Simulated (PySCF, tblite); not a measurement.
# C₅H₈B₂O: geometry, infrared bands and NMR shifts

Aim: predict the infrared bands and NMR shifts of C₅H₈B₂O (`BCBc1ccco1`).

The runs use tblite 0.8.0 and PySCF 2.14.0, with density-fitted response routines of our own; the level of theory stands in each step. All values are computed, except where a source is named. Atoms count from 0, in the outputs and in this text.

**1. Starting geometry**

16 atoms, charge 0, multiplicity 1; geometry from: force field or distance geometry start.

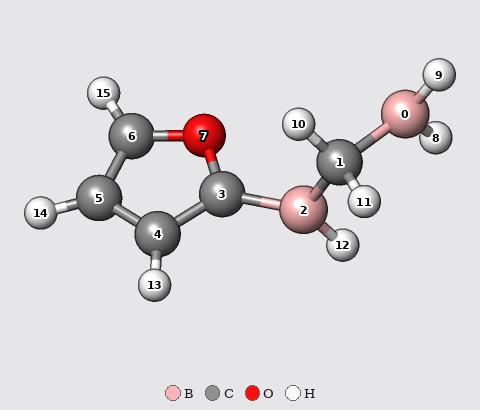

The starting geometry (boron pink, carbon grey, oxygen red, hydrogen white), atoms numbered.

**2. Optimising the geometry with GFN2-xTB**

Job settings and geometry (Å):

```
{"job": {"kind": "relax", "xc": "GFN2-xTB", "basis": "xTB"}, "charge": 0, "multiplicity": 1}
B      2.791700     1.063600     0.542100
C      1.971200    -0.298600     0.520300
B      0.794500    -0.143600    -0.515700
C     -0.695900    -0.117800    -0.042900
C     -1.661600    -1.107200    -0.131900
C     -2.828400    -0.623300     0.439300
C     -2.494800     0.651600     0.873000
O     -1.228000     0.905700     0.580800
H      2.790600     1.730100    -0.446500
H      3.722600     1.136000     1.262700
H      1.603800    -0.516700     1.547500
H      2.649500    -1.103300     0.153600
H      1.034400     0.261800    -1.604000
H     -1.524300    -2.069400    -0.594400
H     -3.790000    -1.107400     0.545400
H     -3.142900     1.347500     1.394300
```

Run with:

```bash
$ OMP_NUM_THREADS=1 python probes_run.py task.json out
```

This one command runs all jobs of the session in turn.

Log:

```text
step      E/eV     max force
  0    -578.38890    2.101
  1    -578.55967    1.198
  2    -578.62193    0.892
  3    -578.69754    0.488
  4    -578.71286    0.277
  5    -578.71943    0.251
  6    -578.72506    0.236
  7    -578.73323    0.258
  8    -578.74177    0.248
  9    -578.75096    0.266
 10    -578.76138    0.232
 11    -578.77392    0.375
 12    -578.78699    0.401
 13    -578.79773    0.245
 14    -578.80529    0.181
 15    -578.81152    0.192
 16    -578.81752    0.287
 17    -578.82258    0.242
 18    -578.82646    0.129
 19    -578.82972    0.135
 20    -578.83270    0.149
 21    -578.83536    0.172
 22    -578.83798    0.128
 23    -578.84103    0.148
 24    -578.84449    0.161
 25    -578.84761    0.201
 26    -578.85065    0.153
 27    -578.85347    0.139
 28    -578.85712    0.183
 29    -578.86294    0.243
 30    -578.87066    0.235
 31    -578.87885    0.250
 32    -578.88755    0.294
 33    -578.89885    0.343
 34    -578.91374    0.401
 35    -578.93185    0.440
 36    -578.95086    0.340
 37    -578.96472    0.553
 38    -578.97002    0.533
 39    -578.99230    0.268
 40    -579.00535    0.252
 41    -579.01907    0.369
 42    -579.03322    0.439
 43    -579.04516    0.424
 44    -579.05550    0.326
 45    -579.06138    0.221
 46    -579.06638    0.182
 47    -579.07282    0.180
 48    -579.07785    0.149
 49    -579.08409    0.183
 50    -579.08834    0.238
 51    -579.09193    0.206
 52    -579.09587    0.145
 53    -579.10237    0.188
 54    -579.10575    0.197
 55    -579.11013    0.184
 56    -579.11514    0.173
 57    -579.12173    0.182
 58    -579.12694    0.242
 59    -579.12086    0.450
 60    -579.13507    0.241
 61    -579.13891    0.229
 62    -579.15211    0.298
 63    -579.15720    0.176
 64    -579.16243    0.169
 65    -579.16669    0.124
 66    -579.16864    0.092
 67    -579.16988    0.088
 68    -579.17090    0.066
 69    -579.17189    0.086
 70    -579.17310    0.082
 71    -579.17464    0.099
 72    -579.17549    0.107
 73    -579.17600    0.080
 74    -579.17637    0.052
 75    -579.17664    0.032
 76    -579.17683    0.030
 77    -579.17700    0.031
 78    -579.17719    0.033
 79    -579.17743    0.040
 80    -579.17767    0.046
 81    -579.17788    0.046
 82    -579.17805    0.035
 83    -579.17822    0.042
 84    -579.17841    0.038
 85    -579.17859    0.045
 86    -579.17871    0.032
 87    -579.17877    0.020
 88    -579.17881    0.017
 89    -579.17885    0.019
 90    -579.17890    0.020
 91    -579.17895    0.020
 92    -579.17901    0.019
 93    -579.17907    0.018
 94    -579.17914    0.027
 95    -579.17922    0.026
 96    -579.17930    0.020
 97    -579.17938    0.019
 98    -579.17944    0.022
 99    -579.17950    0.028
100    -579.17957    0.028
101    -579.17965    0.021
102    -579.17974    0.020
103    -579.17980    0.017
104    -579.17987    0.022
105    -579.17993    0.024
106    -579.17999    0.021
107    -579.18006    0.017
108    -579.18014    0.024
109    -579.18023    0.023
110    -579.18030    0.016
111    -579.18034    0.010
112    -579.18036    0.009
```

Step by step: (not every step is listed)

```tsv
step	energy from step 0 (eV)	largest force (eV/Å)
0	0.0000	2.1010
1	-0.1708	1.1982
2	-0.2330	0.8925
3	-0.3086	0.4880
4	-0.3240	0.2771
5	-0.3305	0.2514
6	-0.3362	0.2363
7	-0.3443	0.2581
8	-0.3529	0.2484
17	-0.4337	0.2418
26	-0.4617	0.1533
35	-0.5430	0.4403
44	-0.6666	0.3264
53	-0.7135	0.1883
62	-0.7632	0.2982
71	-0.7857	0.0987
80	-0.7888	0.0462
89	-0.7899	0.0188
98	-0.7905	0.0216
107	-0.7912	0.0175
108	-0.7912	0.0239
109	-0.7913	0.0235
110	-0.7914	0.0164
111	-0.7914	0.0103
112	-0.7915	0.0088
```

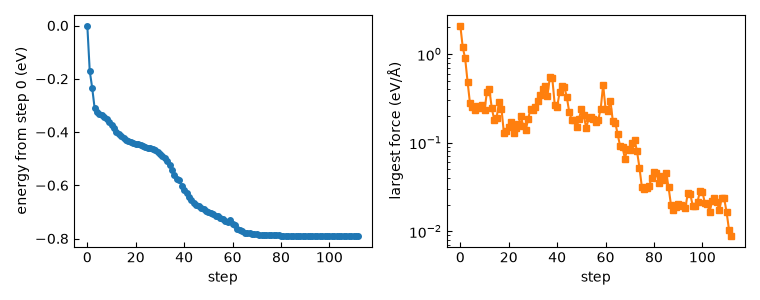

Energy and force, step by step.

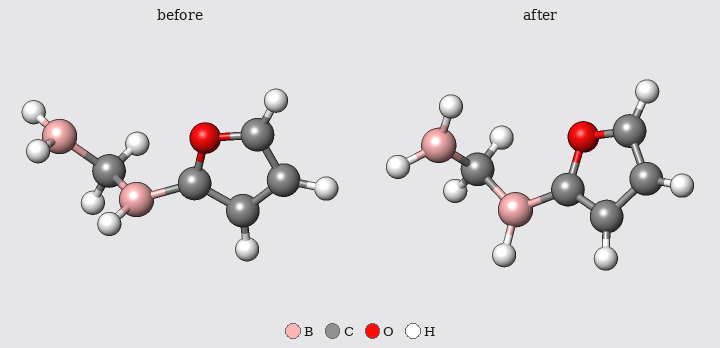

Before and after, at one scale.

Close pairs (by a distance rule), those that changed most:

```tsv
bond	before (Å)	after (Å)	change (Å)
C3–O7	1.311	1.365	+0.053
B2–C3	1.564	1.529	-0.035
C1–H11	1.114	1.089	-0.026
B0–C1	1.590	1.565	-0.025
C1–H10	1.113	1.089	-0.024
B0–H8	1.192	1.171	-0.022
C5–C6	1.387	1.367	-0.020
C4–C5	1.386	1.405	+0.019
```

The end geometry stands in the next job.

**3. Vibrational analysis with GFN2-xTB**

Job settings and geometry (Å):

```
{"job": {"kind": "ir", "xc": "GFN2-xTB", "basis": "xTB"}, "charge": 0, "multiplicity": 1}
B      2.424894     1.233678     0.210729
C      2.091551    -0.241961     0.612980
B      0.901985    -0.677170    -0.329314
C     -0.546208    -0.420833     0.089767
C     -1.736694    -0.682491    -0.567092
C     -2.780500    -0.222770     0.253166
C     -2.169675     0.291945     1.362964
O     -0.849299     0.177982     1.277928
H      3.203209     1.455382    -0.635202
H      1.872858     2.124411     0.732047
H      1.774199    -0.295081     1.652934
H      2.947381    -0.896240     0.455317
H      1.096341    -1.177920    -1.369635
H     -1.831045    -1.146867    -1.528050
H     -3.833088    -0.264676     0.059930
H     -2.573507     0.751556     2.245087
```

Log:

```text
mode    cm-1     km/mol
  1      45.7      0.12
  2      66.0      0.57
  3     140.3      0.91
  4     175.5      0.68
  5     179.0      0.53
  6     263.4      1.01
  7     384.6      1.61
  8     582.2      0.53
  9     628.5     10.97
 10     641.4     12.80
 11     707.1     25.11
 12     732.2      4.33
 13     787.0     11.28
 14     813.4     84.33
 15     829.2      2.98
 16     856.5      0.26
 17     859.2     13.94
 18     879.7     37.58
 19     919.0     33.45
 20     960.0     43.26
 21     997.4     91.64
 22    1046.1     16.45
 23    1062.6    169.57
 24    1073.5    170.11
 25    1091.0     18.86
 26    1128.5     17.35
 27    1145.4     37.66
 28    1201.6    131.83
 29    1219.5     20.42
 30    1252.2    165.56
 31    1379.9     14.13
 32    1412.5    138.16
 33    1468.3      3.63
 34    1537.1     67.28
 35    2627.1    132.72
 36    2639.3    107.72
 37    2656.8    172.34
 38    2996.5     23.26
 39    3005.4     44.84
 40    3153.6      6.41
 41    3174.6     17.26
 42    3185.3     24.53
```

Which atoms move in the most intense modes:

```tsv
cm⁻¹	km/mol	atoms
1063	169.6	H11 17 %, B2 14 %, H14 14 %, H12 13 %
1074	170.1	H11 41 %, H10 30 %
1202	131.8	H8 38 %, H9 38 %, B0 20 %
1252	165.6	C3 20 %, B2 20 %, C4 19 %, C6 13 %
1412	138.2	C3 37 %, C6 25 %, C5 14 %
2627	132.7	H8 51 %, H9 42 %
2639	107.7	H12 88 %
2657	172.3	H9 47 %, H8 41 %, B0 11 %
```

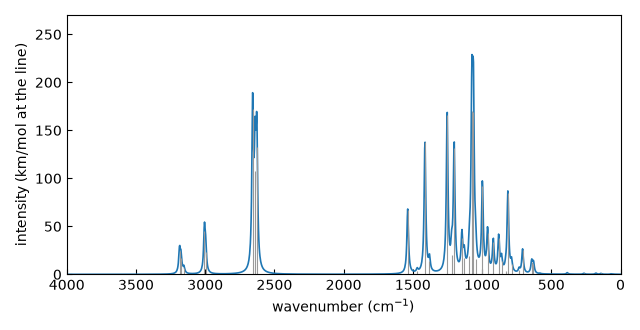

The infrared spectrum from these modes, unscaled. Lines are broadened to a width of 14 cm⁻¹ (Lorentzian).

**4. NMR shieldings: PBE0/pcSseg-1**

Settings changed since step 3:

```diff
@@ -1,2 +1,2 @@
-{"job": {"kind": "ir", "xc": "GFN2-xTB", "basis": "xTB"}, "charge": 0, "multiplicity": 1}
+{"job": {"kind": "nmr", "xc": "PBE0", "basis": "pcSseg-1"}, "charge": 0, "multiplicity": 1}
 B      2.424894     1.233678     0.210729
```

With the program's defaults for keys left out, this is: GIAO PBE0/pcSseg-1 NMR shielding, non-relativistic, gas phase.

Log:

```text
coarse grid: 13648 points
cycle   1  E = -319.6883698348  dE =  1.216e+00  |g| = 4.959e-01  |ddm| = 3.592e+00
cycle   2  E = -319.6597316992  dE =  2.864e-02  |g| = 6.378e-01  |ddm| = 8.929e-01
cycle   3  E = -319.7461834251  dE = -8.645e-02  |g| = 1.220e-01  |ddm| = 5.180e-01
cycle   4  E = -319.7488134309  dE = -2.630e-03  |g| = 5.138e-02  |ddm| = 1.138e-01
cycle   5  E = -319.7494126827  dE = -5.993e-04  |g| = 1.239e-02  |ddm| = 4.934e-02
cycle   6  E = -319.7494477171  dE = -3.503e-05  |g| = 5.018e-03  |ddm| = 1.500e-02
cycle   7  E = -319.7494537670  dE = -6.050e-06  |g| = 1.369e-03  |ddm| = 5.026e-03
final grid: 132640 points
cycle   8  E = -319.8031492812  dE = -3.365e-05  |g| = 1.091e-02  |ddm| = 3.258e-02
cycle   9  E = -319.8031194623  dE =  2.982e-05  |g| = 1.681e-02  |ddm| = 1.665e-02
cycle  10  E = -319.8031725719  dE = -5.311e-05  |g| = 2.495e-03  |ddm| = 1.051e-02
cycle  11  E = -319.8031740628  dE = -1.491e-06  |g| = 2.933e-04  |ddm| = 2.330e-03
cycle  12  E = -319.8031740798  dE = -1.698e-08  |g| = 1.324e-04  |ddm| = 3.177e-04
cycle  13  E = -319.8031740841  dE = -4.292e-09  |g| = 3.003e-05  |ddm| = 1.271e-04
cycle  14  E = -319.8031740843  dE = -2.285e-10  |g| = 6.643e-06  |ddm| = 2.884e-05
converged SCF energy = -319.8031740843

GIAO shielding tensors (ppm)
atom      isotropic    diamagn.    paramagn.     s11        s22        s33       span
  0 B       13.367     191.904    -178.538    -63.354    -28.623    132.077    195.430
  1 C      134.103     255.220    -121.117     47.274    153.644    201.391    154.117
  2 B       41.966     192.445    -150.480    -19.918     23.466    122.349    142.267
  3 C       12.847     255.620    -242.772    -78.733     14.345    102.931    181.664
  4 C       46.210     254.584    -208.374    -44.416     28.197    154.850    199.266
  5 C       67.649     259.002    -191.353    -20.054     62.066    160.935    180.989
  6 C       29.966     250.372    -220.406    -56.822     38.876    107.846    164.668
  7 O       13.652     398.241    -384.589   -157.232    -70.041    268.231    425.463
  8 H       23.748      29.354      -5.606     16.556     26.743     27.944     11.388
  9 H       23.727      30.063      -6.336     15.610     26.453     29.118     13.508
 10 H       27.634      32.599      -4.964     24.244     28.273     30.386      6.143
 11 H       28.132      29.297      -1.164     25.570     27.458     31.369      5.798
 12 H       25.022      31.619      -6.597     21.293     25.001     28.771      7.478
 13 H       24.153      32.827      -8.674     22.526     23.542     26.391      3.865
 14 H       24.836      31.149      -6.313     23.051     25.427     26.029      2.979
 15 H       23.676      29.533      -5.857     20.845     24.504     25.679      4.835
```

It took 56 s on 1 thread of Arm Neoverse N1, shared host; peak memory 0.79 GiB.

Shifts follow as δ = σ(reference) − σ, with reference shieldings (ppm) from runs at the same level and on the same kind of geometry: ¹H TMS 31.72, ¹³C TMS 186.9, ¹⁷O H2O 336.1, ¹¹B BF3·OEt2 100.1. The references are single molecules in the gas phase, so shifts against H2O, NH3, PH3, H3PO4 or CFCl3 are not on the usual liquid scales and can be off by tens of ppm. Atoms listed in one row are averaged.

```tsv
atoms	environment	σ (ppm)	δ (ppm)	δ scaled to CDCl3
C3	substituted aromatic carbon next to the ring oxygen	12.8	174.1	168.0
C6	aromatic CH next to the ring oxygen	30.0	157.0	151.3
C4	aromatic CH	46.2	140.7	135.4
C5	aromatic CH	67.6	119.3	114.5
C1	sp3 CH2 bonded to 2 B	134.1	52.8	49.6
H15	hydrogen on an aromatic CH next to the ring oxygen	23.68	8.04	7.69
H8, H9	hydrogen on a boron bonded to C	23.74	7.98	–
H13	hydrogen on an aromatic CH	24.15	7.56	7.24
H14	hydrogen on an aromatic CH	24.84	6.88	6.59
H12	hydrogen on a boron bonded to 2 C	25.02	6.70	–
H10, H11	hydrogen on an sp3 CH2 bonded to 2 B	27.88	3.83	3.72
B0	boron bonded to C, 2 H	13.4	86.7	–
B2	boron bonded to 2 C, H	42.0	58.1	–
O7	aromatic ring oxygen	13.7	322.4	–
```

The scaled column applies a straight-line fit of computed shieldings to shifts measured in CDCl3 (root-mean-square error 0.16 ppm for H, 1.9 ppm for C).

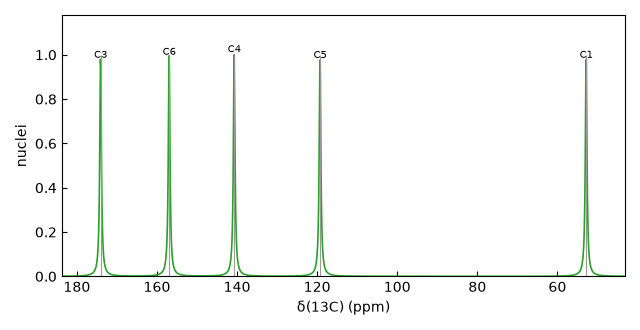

¹³C lines at the computed shifts, without couplings. Lines are broadened to a width of 0.49 ppm (Lorentzian).

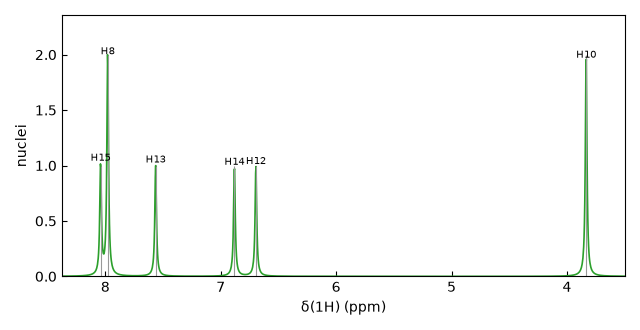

¹H lines at the computed shifts, without couplings. Lines are broadened to a width of 0.02 ppm (Lorentzian).

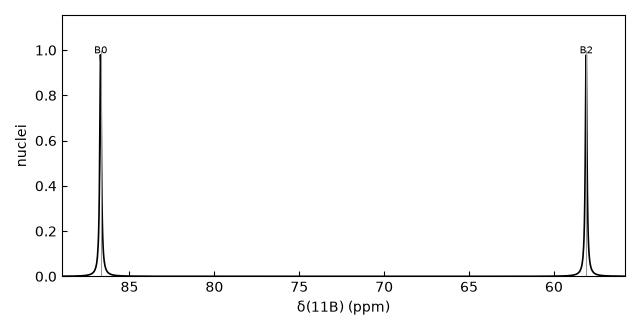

¹¹B lines at the computed shifts, without couplings. Lines are broadened to a width of 0.11 ppm (Lorentzian).

The run also stored atomic charges by several schemes (e):

```tsv
atoms	Mulliken	IAO	Hirshfeld	ESP fit
B0	0.14	0.07	0.15	0.33
C1	-0.60	-0.54	-0.21	-0.28
B2	0.31	0.12	0.13	0.16
C3	0.02	0.02	-0.02	0.11
C4	-0.12	-0.16	-0.06	-0.24
C5	-0.16	-0.23	-0.09	-0.21
C6	0.19	0.05	0.04	-0.04
O7	-0.37	-0.21	-0.04	-0.13
```

ESP fit charges:

B0 0.33; C1 -0.28; B2 0.16; C3 0.11; C4 -0.24; C5 -0.21; C6 -0.04; O7 -0.13; H8 -0.13; H9 -0.14; H10 0.05; H11 0.07; H12 -0.10; H13 0.19; H14 0.18; H15 0.18

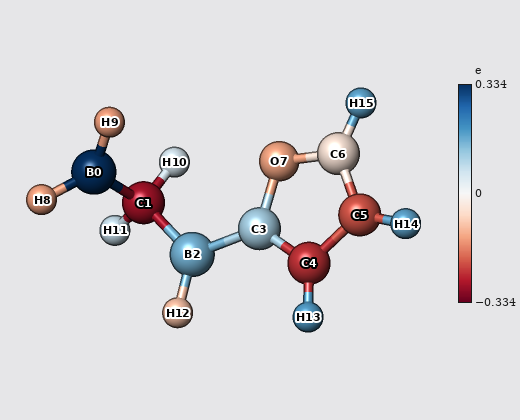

ESP fit charges, as colours on the atoms.

Mayer bond orders: B0–C1 1.03, C1–B2 0.99, B2–C3 1.07, C3–C4 1.47, C4–C5 1.32, C5–C6 1.53, C6–O7 1.15, O7–C3 0.97.

Ring of atoms C3, C4, C5, C6, O7: NICS(0) -10.5, NICS(1) -10.5, NICS(1)zz -26.9 ppm (means of both faces).

The fields below are evaluated on a grid from the run's orbitals.

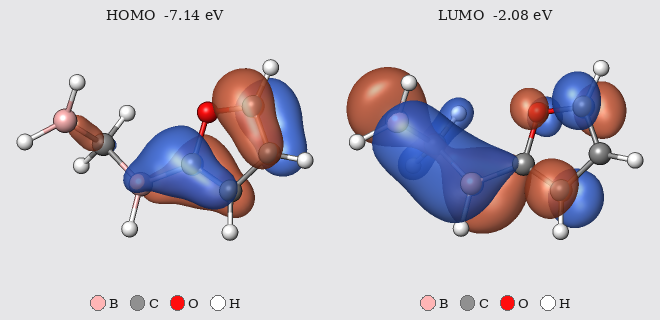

Frontier orbitals at PBE0/pcSseg-1; each surface holds 70 % of the orbital's density, blue and red mark the sign.

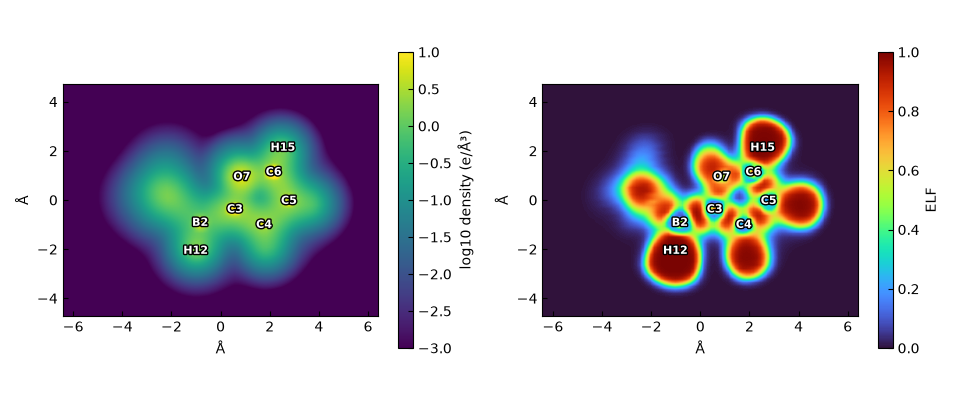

Density (left) and ELF (right) in a plane through or near 8 of the atoms.

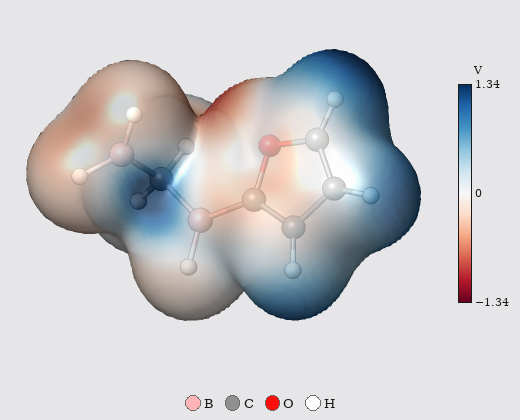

Electrostatic potential on the surface of density 0.002 e/bohr³; red is low, blue high. It runs from -0.81 V near O7 to 1.34 V near H15.

**5. Summary of results**

| quantity | value |
| --- | --- |
| strongest single infrared mode (GFN2-xTB) | 2657 cm⁻¹, 172 km/mol |
| zero-point energy (GFN2-xTB) | 74.2 kcal/mol |
| ¹³C shifts against TMS (PBE0/pcSseg-1) | 174.1, 157.0, 140.7, 119.3, 52.8 ppm |
| ¹H shifts against TMS (PBE0/pcSseg-1, means over atoms taken as alike) | 8.04, 7.98, 7.56, 6.88, 6.70, 3.83 ppm |
| ¹¹B shifts against BF3·OEt2 (PBE0/pcSseg-1) | 86.7, 58.1 ppm |
| ¹⁷O shifts against H2O (PBE0/pcSseg-1) | 322.4 ppm |
| surface potential, least and greatest | -0.81 V and 1.34 V |

In words: Relaxing lowered the energy by 0.791 eV in 112 steps; the close pair that moved most is C3–O7, from 1.311 to 1.365 Å. All 42 modes are real, so the xTB geometry is a minimum. The strongest single mode, at 2657 cm⁻¹, moves mainly H9 and H8. Unscaled tight-binding wavenumbers are off by several per cent, some by more. Its intensities can rank the bands wrongly. At PBE0/pcSseg-1: Shielding is most anisotropic at O7 (span 425 ppm, paramagnetic term -385 ppm). NICS(1)zz of -27 ppm above the planar ring from C3 marks a diatropic (aromatic) ring current. At PBE0/pcSseg-1, counted by nearest atom on the grid, the HOMO lies on C3 33 %; C6 26 %, the LUMO on B2 27 %; B0 18 %.
